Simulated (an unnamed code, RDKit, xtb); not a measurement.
# Isomers of C4H11ClSi2, a sample narrowed down

A sample of isomers of C4H11ClSi2 is drawn. Aim: find which of them has the lowest free energy at 298.15 K, then its properties. The sample is small against all isomers, and the most stable one of this formula need not be in it.

The funnel: GFN2-xTB relaxations, single points with a density functional, relaxations at B3LYP/def2-SVP, harmonic vibrations (at GFN2-xTB), and a last energy at a higher level. All values are calculated.

**1. Drawing up candidates**

Isomers were taken from a list of plausible structures; this is a sample, not all of them. That gives 14 candidates.

```
label                      SMILES     spin
 c056   C[C@@H]1[SiH2]C[Si@H]1CCl  singlet
 c100       C=C(C)[SiH2][SiH2]CCl  singlet
 c139     C/C(=C/Cl)[SiH2]C[SiH3]  singlet
 c384         Cl[SiH2][SiH]1CCCC1  singlet
 c387       C=C[SiH2][Si@H](Cl)CC  singlet
 c492        ClCCC1[SiH2]C[SiH2]1  singlet
 c546  CC[Si@@H]1C[SiH2][C@@H]1Cl  singlet
 c552     C=C(C)[Si@H]([SiH3])CCl  singlet
 c615       C=C[Si@H](C[SiH3])CCl  singlet
 c686       ClC[Si@@H]1CCC[SiH2]1  singlet
 c770         C=CC[SiH2][SiH2]CCl  singlet
 c842       C=C(Cl)C[SiH2]C[SiH3]  singlet
 c886         C=CCC[SiH2][SiH2]Cl  singlet
 c993       C=C[SiH2]C[Si@H](C)Cl  singlet
```

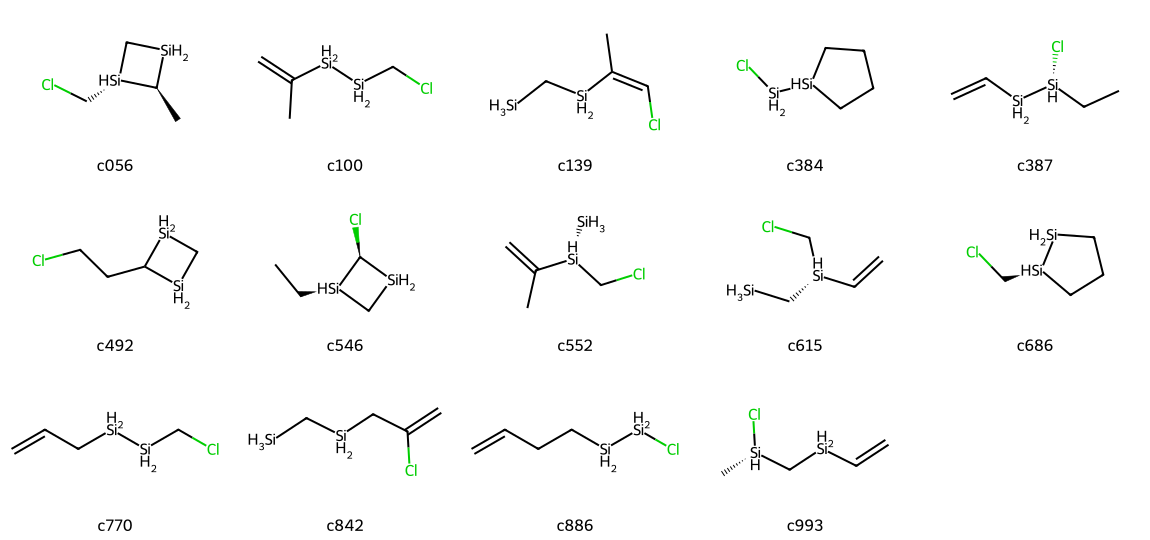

Structural formulas of the candidates.

Candidates are built by distance geometry, with a force field where one applies, in up to four conformers (letters a to d).

**2. First filter: tight binding**

All 53 starts are relaxed the same way. One of them, c100b (taken from a list of plausible isomers, embedded by distance geometry and MMFF94), in full:

start.xyz

```xyz
18
c100b
C     -0.810722    -0.038155     0.395588
C      0.211975     0.771249     0.483503
C      1.139188     0.686020     1.623865
C      1.235979    -0.135649    -3.143981
Cl    -0.186245     0.226686    -4.091892
Si     0.515596     2.186790    -0.725905
Si     1.952800     1.382718    -2.403140
H     -1.577588     0.042847    -0.425610
H     -1.025847    -0.805139     1.118020
H      1.178163     1.658652     2.201624
H      0.943396    -0.135678     2.290911
H      2.204281     0.493762     1.247697
H      1.157976     3.291000    -0.005849
H     -0.755259     2.623978    -1.317576
H      3.301503     1.071205    -1.790711
H      2.254309     2.432767    -3.402692
H      1.986507    -0.595352    -3.796790
H      0.978571    -0.881751    -2.412438
```

Launch:

```
$ xtb start.xyz --gfn 2 --opt
```

The program printed (excerpt; [...] marks lines left out):

```text
* xtb version 6.7.1
[...]
          :  # basis functions                  57          :
[...]
          :  # electrons                        42          :
[...]
          :  Hamiltonian                  GFN2-xTB          :
[...]
          :  net charge                          0          :
          :  unpaired electrons                  0          :
[...]
   *** convergence criteria satisfied after 15 iterations ***
[...]
   *** GEOMETRY OPTIMIZATION CONVERGED AFTER 28 ITERATIONS ***
[...]
   *** convergence criteria satisfied after 3 iterations ***
[...]
         ::                     SUMMARY                     ::
         :::::::::::::::::::::::::::::::::::::::::::::::::::::
         :: total energy             -22.126230705789 Eh    ::
         :: gradient norm              0.000598800625 Eh/a0 ::
         :: HOMO-LUMO gap              3.965237424686 eV    ::
         ::.................................................::
         :: SCC energy               -22.383429338833 Eh    ::
         :: -> isotropic ES            0.027953716510 Eh    ::
         :: -> anisotropic ES          0.001919776302 Eh    ::
         :: -> anisotropic XC          0.010967832498 Eh    ::
         :: -> dispersion             -0.015096030422 Eh    ::
         :: repulsion energy           0.257198633044 Eh    ::
         :: add. restraining           0.000000000000 Eh    ::
         :: total charge              -0.000000000000 e     ::
         :::::::::::::::::::::::::::::::::::::::::::::::::::::
[...]
        21        2.0000           -0.3723733             -10.1328 (HOMO)
        22                         -0.2266535              -6.1676 (LUMO)
[...]
     #   Z          covCN         q      C6AA      α(0)
     1   6          2.859    -0.092    30.300     9.022
     2   6          2.833    -0.094    30.346     9.027
     3   6          3.769    -0.107    22.578     6.772
     4   6          3.609    -0.079    22.576     6.863
     5  17          0.984    -0.243   106.869    15.816
     6  14          3.680     0.384   100.187    19.177
     7  14          3.741     0.381    99.977    19.139
     8   1          0.926     0.027     2.635     2.538
     9   1          0.926     0.028     2.619     2.531
    10   1          0.925     0.037     2.491     2.468
    11   1          0.925     0.039     2.457     2.451
    12   1          0.924     0.032     2.560     2.502
    13   1          0.916    -0.110     5.939     3.812
    14   1          0.917    -0.088     5.172     3.557
[...]
     #   Z sym  total        # sym  WBO       # sym  WBO       # sym  WBO
 ---------------------------------------------------------------------------
     1   6      3.991 --     2      1.946     8      0.980     9      0.970
     2   6      3.968 --     1      1.946     3      1.039     6      0.888
     3   6      3.997 --     2      1.039    11      0.981    10      0.976
                            12      0.975
     4   6      3.868 --    18      0.995    17      0.994     5      0.954
                             7      0.844
     5  17      0.993 --     4      0.954
     6  14      3.642 --    13      0.890    14      0.888     2      0.888
                             7      0.830
     7  14      3.599 --    16      0.899    15      0.891     4      0.844
                             6      0.830
     8   1      0.999 --     1      0.980
     9   1      0.999 --     1      0.970
[...]
molecular dipole:
                 x           y           z       tot (Debye)
 q only:        0.902       0.661       0.607
   full:        0.665       0.053       0.516       2.143
molecular quadrupole (traceless):
[...]
          | TOTAL ENERGY              -22.126230705789 Eh   |
          | GRADIENT NORM               0.000598800625 Eh/α |
          | HOMO-LUMO GAP               3.965237424686 eV   |
           -------------------------------------------------
[...]
```

**3. Distinct minima at GFN2-xTB**

53 of the 53 relaxations converged; 1 ended on a minimum already found. 52 distinct structures remain, the lowest 22 here:

```
label  start             SMILES after     spin  energy (kcal/mol)
c384b  drawn      Cl[SiH2][SiH]1CCCC1  singlet                0.0
c384a  drawn      Cl[SiH2][SiH]1CCCC1  singlet                0.7
c886b  drawn      C=CCC[SiH2][SiH2]Cl  singlet               22.0
c886a  drawn      C=CCC[SiH2][SiH2]Cl  singlet               22.6
c886d  drawn      C=CCC[SiH2][SiH2]Cl  singlet               23.1
c886c  drawn      C=CCC[SiH2][SiH2]Cl  singlet               23.5
c993c  drawn    C=C[SiH2]C[Si@H](C)Cl  singlet               29.6
c993d  drawn    C=C[SiH2]C[Si@H](C)Cl  singlet               29.6
c993b  drawn    C=C[SiH2]C[Si@H](C)Cl  singlet               29.7
c993a  drawn    C=C[SiH2]C[Si@H](C)Cl  singlet               30.6
c387b  drawn    C=C[SiH2][Si@H](Cl)CC  singlet               30.7
c387d  drawn    C=C[SiH2][Si@H](Cl)CC  singlet               31.0
c387c  drawn    C=C[SiH2][Si@H](Cl)CC  singlet               31.7
c387a  drawn    C=C[SiH2][Si@H](Cl)CC  singlet               31.7
c686d  drawn    ClC[Si@@H]1CCC[SiH2]1  singlet               40.1
c686c  drawn    ClC[Si@@H]1CCC[SiH2]1  singlet               40.3
c686b  drawn    ClC[Si@@H]1CCC[SiH2]1  singlet               40.9
c686a  drawn    ClC[Si@@H]1CCC[SiH2]1  singlet               41.1
c842a  drawn    C=C(Cl)C[SiH2]C[SiH3]  singlet               43.3
c139b  drawn  C/C(=C/Cl)[SiH2]C[SiH3]  singlet               43.3
c842d  drawn    C=C(Cl)C[SiH2]C[SiH3]  singlet               43.6
c139c  drawn  C/C(=C/Cl)[SiH2]C[SiH3]  singlet               43.7
```

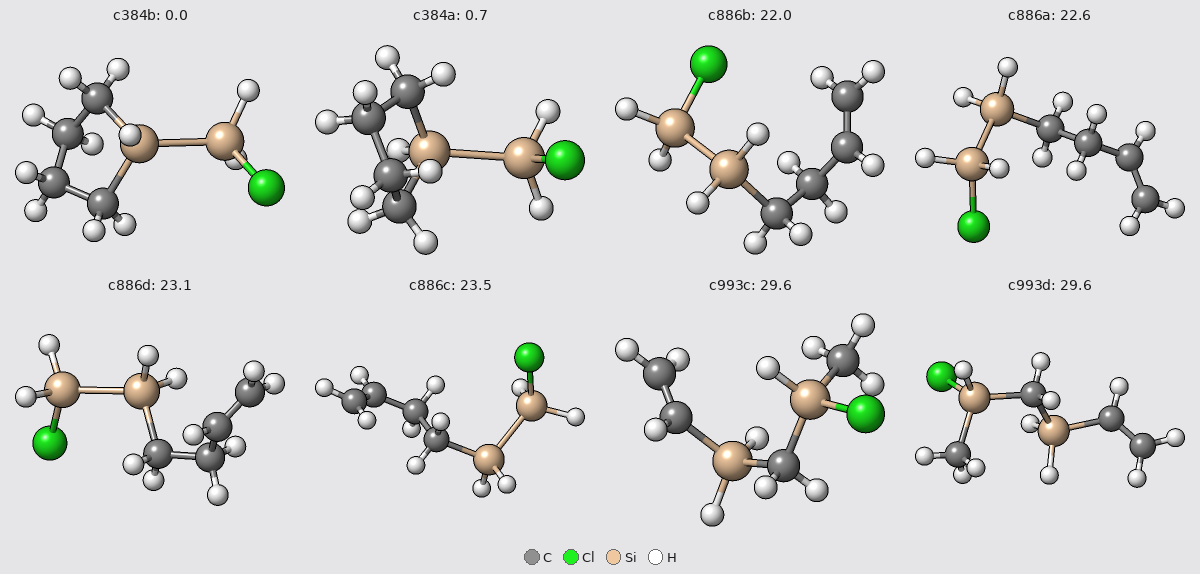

The 8 lowest minima that did not fall apart, with their GFN2-xTB energies in kcal/mol.

**4. Second filter: single points**

A choice of the minima (the low ones first, few conformers of a pattern, up to a cap) and the lowest that fell apart get a single point at r2SCAN-D4/def2-SVP on the tight-binding geometry, and one at HF/STO-3G for comparison. The lowest singlets are also tried as triplets at the same geometry (label ending in t). Within 30 kcal/mol but not screened, among others: c886d, c886c, c993b. The first, c384b:

input.yaml

```yaml
crystal:
  periodic: [false, false, false]
  atoms:
    - {symbol: C, position_ang: [0.212802, -0.127102, -1.840192]}
    - {symbol: C, position_ang: [-1.047414, -0.879277, -1.411945]}
    - {symbol: C, position_ang: [-2.253209, -0.135743, -1.976257]}
    - {symbol: C, position_ang: [-2.138223, 1.332217, -1.564469]}
    - {symbol: Cl, position_ang: [2.228433, 3.428096, -3.557423]}
    - {symbol: Si, position_ang: [0.247654, 2.998496, -3.560600]}
    - {symbol: Si, position_ang: [-0.269724, 1.720681, -1.700708]}
    - {symbol: H, position_ang: [-0.012775, 2.368410, -4.858922]}
    - {symbol: H, position_ang: [-0.432919, 4.295200, -3.596411]}
    - {symbol: H, position_ang: [0.216883, 2.266470, -0.416919]}
    - {symbol: H, position_ang: [1.066396, -0.418860, -1.230998]}
    - {symbol: H, position_ang: [0.458820, -0.387648, -2.871400]}
    - {symbol: H, position_ang: [-1.113445, -0.884901, -0.322002]}
    - {symbol: H, position_ang: [-1.029911, -1.916605, -1.752461]}
    - {symbol: H, position_ang: [-3.187035, -0.578151, -1.623140]}
    - {symbol: H, position_ang: [-2.239442, -0.210951, -3.066196]}
    - {symbol: H, position_ang: [-2.479481, 1.447301, -0.535855]}
    - {symbol: H, position_ang: [-2.780604, 1.958746, -2.181324]}
basis:
  gaussian:
    orbitals: def2-SVP
hamiltonian:
  xc: {name: r2SCAN}
  dispersion: d4
scf:
  lower_state_search: "off"
```

Launch:

```
$ dft run input.yaml --threads 4 --pin off --max-ram 7830MiB --events-out events.jsonl --progress --plain --runs-dir runs
```

The program printed (excerpt; [...] marks lines left out):

```text
Warning: RAYON_NUM_THREADS=4 ignored (pool sized by the plan → 4); use --threads N
Functional definition: r2SCAN
  name "r2SCAN"
[...]
1857 factors; their error is unknown
[...]
mean field -32590.02604414 eV, -1197.6613668090 hartree, gradient 3.2e-6 eV, S^2 0.000000; 0 other end points of the search recorded, 0 dependent functions left out
reference -32590.02605657 eV, -1197.6613672659 hartree; 40, 40 occupied and 125, 125 virtual orbitals, 1857 factors
Total energy: -32590.16182390 eV, -1197.6663566232 hartree
Checks for a lower state left out: stability, starts, cluster_reference, orbital_swaps, neighbouring_geometries, increment
```

Wall time 2.3 s (4 threads of Arm Neoverse V2, shared host); peak memory 0.25 GiB.

Relative energies in kcal/mol, each column from its lowest structure that stays in one piece:

```
 label                 SMILES     spin  GFN2-xTB  HF/STO-3G  r2SCAN-D4/def2-SVP
 c384a    Cl[SiH2][SiH]1CCCC1  singlet       0.7        0.0                 0.0
 c384b    Cl[SiH2][SiH]1CCCC1  singlet       0.0        0.6                 1.7
 c993c  C=C[SiH2]C[Si@H](C)Cl  singlet      29.6       34.0                 4.4
 c993d  C=C[SiH2]C[Si@H](C)Cl  singlet      29.6       34.6                 5.0
 c886b    C=CCC[SiH2][SiH2]Cl  singlet      22.0       53.3                26.7
 c886a    C=CCC[SiH2][SiH2]Cl  singlet      22.6       52.4                26.7
c993ct  C=C[SiH2]C[Si@H](C)Cl  triplet         –          –                99.7
c384at    Cl[SiH2][SiH]1CCCC1  triplet         –          –               125.2
```

Measured from c384a, GFN2-xTB misplaces c993c by 24 kcal/mol against r2SCAN-D4/def2-SVP, so minima dropped on its energies alone could hide the lowest isomer.

**5. Relaxing the best candidates**

3 candidates are relaxed at B3LYP/def2-SVP (chosen among the lowest in one piece, one conformer a pattern). The first, c384a:

input.yaml

```yaml
crystal:
  periodic: [false, false, false]
  atoms:
    - {symbol: C, position_ang: [0.958851, -1.245549, 0.090569]}
    - {symbol: C, position_ang: [0.316482, -0.531407, 1.281100]}
    - {symbol: C, position_ang: [-1.196400, -0.678049, 1.151517]}
    - {symbol: C, position_ang: [-1.598904, -0.210506, -0.248487]}
    - {symbol: Cl, position_ang: [1.200315, 2.488358, -1.736789]}
    - {symbol: Si, position_ang: [0.663600, 0.838922, -2.789402]}
    - {symbol: Si, position_ang: [-0.176533, -0.802747, -1.386746]}
    - {symbol: H, position_ang: [1.869605, 0.438462, -3.516806]}
    - {symbol: H, position_ang: [-0.288564, 1.314463, -3.794838]}
    - {symbol: H, position_ang: [-0.561926, -2.018759, -2.127389]}
    - {symbol: H, position_ang: [1.997249, -0.941094, -0.029710]}
    - {symbol: H, position_ang: [0.962404, -2.321347, 0.269808]}
    - {symbol: H, position_ang: [0.671050, -0.937723, 2.230404]}
    - {symbol: H, position_ang: [0.575660, 0.529342, 1.252023]}
    - {symbol: H, position_ang: [-1.713747, -0.108954, 1.926517]}
    - {symbol: H, position_ang: [-1.462026, -1.730568, 1.273261]}
    - {symbol: H, position_ang: [-1.670456, 0.878476, -0.260139]}
    - {symbol: H, position_ang: [-2.581829, -0.592599, -0.518780]}
basis:
  gaussian:
    orbitals: def2-SVP
hamiltonian:
  xc: {name: B3LYP}
scf:
  lower_state_search: off
relax:
  f_tol: 0.006
```

Launch:

```
$ dft run input.yaml --threads 4 --pin off --max-ram 7830MiB --events-out events.jsonl --progress --plain --runs-dir runs
```

The program printed (excerpt; [...] marks lines left out):

```text
Warning: RAYON_NUM_THREADS=4 ignored (pool sized by the plan → 4); use --threads N
[...]
Functional definition: B3LYP
  name "B3LYP"
[...]
1789 factors; integrals over basis functions are off by at most 4.0e-4 eV
[...]
mean field -32596.41189991 eV, -1197.8960426802 hartree, gradient 2.1e-6 eV, S^2 0.000000; 0 other end points of the search recorded, 0 dependent functions left out
[...]
reference -32596.41220479 eV, -1197.8960538841 hartree; 40, 40 occupied and 125, 125 virtual orbitals, 1789 factors
relax step   1: F+E_penalty+E_count = -32596.41189991 eV  Δ(F+E_penalty+E_count) = +0.000e0 eV  max|allowed force component| = 1.094e0 eV/Å  Δτ_max = 0.0000 Å  (16 SCF iters, accepted)
[...]
relax step   4: F+E_penalty+E_count = -32596.58056888 eV  Δ(F+E_penalty+E_count) = -1.069e-3 eV  max|allowed force component| = 3.365e-2 eV/Å  Δτ_max = 0.0141 Å  (13 SCF iters, accepted)
[...]
Atom 9 at    -0.556786    -2.047494    -2.186153 Å, force    -0.000079    -0.000040     0.000163 eV/Å
Atom 10 at     2.034914    -0.943235    -0.075142 Å, force    -0.001423    -0.000622     0.000945 eV/Å
Atom 11 at     0.998443    -2.346854     0.232423 Å, force    -0.000201     0.001500    -0.000363 eV/Å
Atom 12 at     0.685864    -0.951478     2.245805 Å, force     0.000178     0.000533    -0.000930 eV/Å
Atom 13 at     0.623214     0.527502     1.273145 Å, force    -0.001160    -0.001055    -0.000062 eV/Å
Atom 14 at    -1.704515    -0.047117     1.936043 Å, force     0.000987    -0.000406    -0.001382 eV/Å
Atom 15 at    -1.502220    -1.693426     1.320718 Å, force     0.001523     0.002579    -0.001001 eV/Å
Atom 16 at    -1.647014     0.902468    -0.323520 Å, force    -0.000994    -0.001685     0.000253 eV/Å
Atom 17 at    -2.613001    -0.567284    -0.552566 Å, force    -0.000274     0.000471     0.000454 eV/Å
Dipole moment:    -0.116904    -0.305603     0.058313 e Å
Checks for a lower state left out: stability, starts, cluster_reference, orbital_swaps, neighbouring_geometries, increment
```

It took 40 s on 4 threads of Arm Neoverse V2, shared host; peak memory 0.49 GiB.

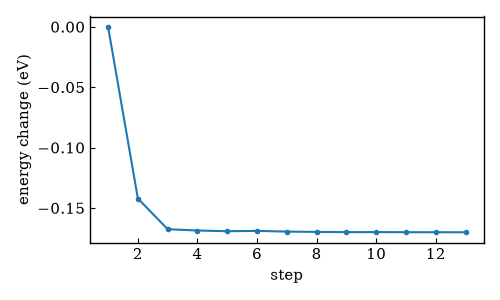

Energy along the run, all evaluated steps.

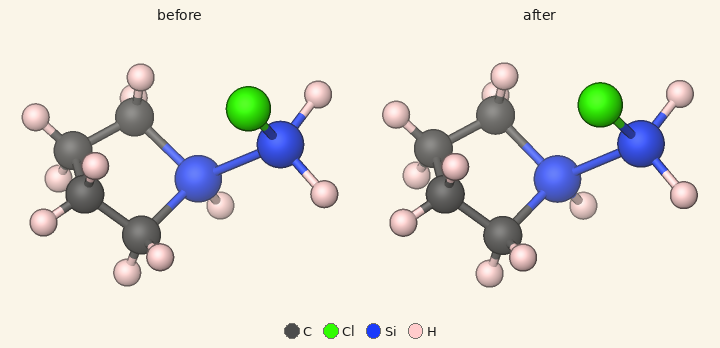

Before and after, at one scale.

After the run. Some bond lengths: C1–C2 1.547 Å, C2–C3 1.541 Å, C3–C4 1.548 Å, Cl5–Si6 2.106 Å, C1–Si7 1.914 Å, C4–Si7 1.914 Å, Si6–Si7 2.354 Å, Si6–H8 1.492 Å, Si6–H9 1.492 Å, Si7–H10 1.497 Å, C1–H11 1.101 Å, C1–H12 1.104 Å, C2–H13 1.103 Å, C2–H14 1.104 Å, C3–H15 1.103 Å, C3–H16 1.105 Å. Some angles: C1–C2–C3 109.0°, C2–C1–Si7 103.2°, C2–C3–C4 109.0°, C3–C4–Si7 103.4°, Cl5–Si6–Si7 106.3°, C1–Si7–C4 95.4°, C1–Si7–Si6 112.8°, C4–Si7–Si6 112.1°, C1–C2–H13 111.7°, C1–C2–H14 109.0°.

**6. After refinement**

```
label     spin  r2SCAN-D4/def2-SVP (kcal/mol)  B3LYP/def2-SVP, relaxed (kcal/mol)  time
c384a  singlet                            0.0                                 0.0  40 s
c993c  singlet                            4.4                                 1.9  37 s
c886b  singlet                           26.7                                21.1  53 s
```

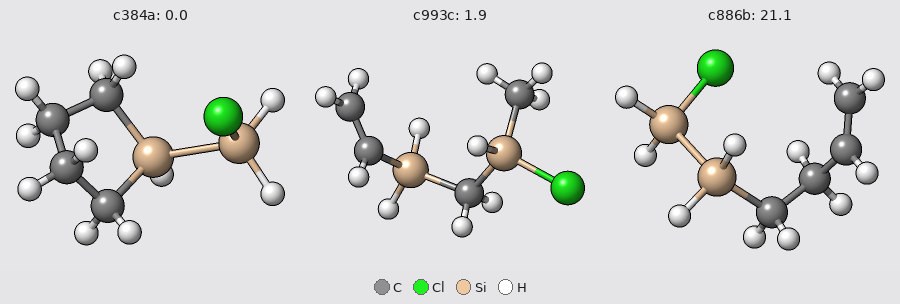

The relaxed structures, with energies at B3LYP/def2-SVP in kcal/mol.

**7. Are they minima? Harmonic frequencies**

The lowest few in one piece go on as finalists. In this search the thermal terms come from GFN2-xTB at its own nearest minimum. The first, c384a:

start.xyz

```xyz
18
c384a
C      0.990119    -1.253342     0.079904
C      0.334009    -0.538326     1.285271
C     -1.197741    -0.643328     1.158334
C     -1.616495    -0.198928    -0.264242
Cl     1.081891     2.483670    -1.575517
Si     0.650692     0.823172    -2.797144
Si    -0.193607    -0.846731    -1.368670
H      1.916409     0.433783    -3.485391
H     -0.319345     1.275668    -3.837185
H     -0.556786    -2.047494    -2.186153
H      2.034914    -0.943235    -0.075142
H      0.998443    -2.346854     0.232423
H      0.685864    -0.951478     2.245805
H      0.623214     0.527502     1.273145
H     -1.704515    -0.047117     1.936043
H     -1.502220    -1.693426     1.320718
H     -1.647014     0.902468    -0.323520
H     -2.613001    -0.567284    -0.552566
```

Launch:

```
$ xtb start.xyz --gfn 2 --ohess tight
```

The program printed (excerpt; [...] marks lines left out):

```text
* xtb version 6.7.1
[...]
          :  # basis functions                  57          :
[...]
          :  # electrons                        42          :
[...]
          :  Hamiltonian                  GFN2-xTB          :
[...]
          :  net charge                          0          :
          :  unpaired electrons                  0          :
[...]
   *** convergence criteria satisfied after 15 iterations ***
[...]
   *** GEOMETRY OPTIMIZATION CONVERGED AFTER 16 ITERATIONS ***
[...]
   *** convergence criteria satisfied after 3 iterations ***
[...]
         ::                     SUMMARY                     ::
         :::::::::::::::::::::::::::::::::::::::::::::::::::::
         :: total energy             -22.216768693358 Eh    ::
         :: gradient norm              0.000095549037 Eh/a0 ::
         :: HOMO-LUMO gap              4.264823410459 eV    ::
         ::.................................................::
         :: SCC energy               -22.452383763374 Eh    ::
         :: -> isotropic ES            0.031096815636 Eh    ::
         :: -> anisotropic ES          0.002167012518 Eh    ::
         :: -> anisotropic XC          0.008661658850 Eh    ::
         :: -> dispersion             -0.014908714528 Eh    ::
         :: repulsion energy           0.235615070017 Eh    ::
         :: add. restraining           0.000000000000 Eh    ::
         :: total charge               0.000000000000 e     ::
         :::::::::::::::::::::::::::::::::::::::::::::::::::::
[...]
        21        2.0000           -0.3728640             -10.1461 (HOMO)
        22                         -0.2161345              -5.8813 (LUMO)
[...]
molecular dipole:
                 x           y           z       tot (Debye)
 q only:       -0.248      -0.868      -0.587
   full:       -0.207      -0.624      -0.165       1.722
molecular quadrupole (traceless):
[...]
          | TOTAL ENERGY              -22.216768693438 Eh   |
          | TOTAL ENTHALPY            -22.068629646642 Eh   |
          | TOTAL FREE ENERGY         -22.115824583452 Eh   |
          | GRADIENT NORM               0.000095553415 Eh/α |
[...]
```

**8. Zero-point energy and free-energy terms**

As xtb prints them, at 298.15 K, with its own treatment of low modes:

```
label                 SMILES     spin  lowest mode (cm⁻¹)  zero-point (kcal/mol)  G − E (kcal/mol)
c384a    Cl[SiH2][SiH]1CCCC1  singlet                  4i                   86.1              63.3
c993c  C=C[SiH2]C[Si@H](C)Cl  singlet                  14                   82.3              58.1
c886b    C=CCC[SiH2][SiH2]Cl  singlet                  16                   82.4              58.9
```

c384a keeps an imaginary mode, a small one that points to a nearly free motion; the harmonic terms are rough for it.

(Continued in part 2 of 2.)
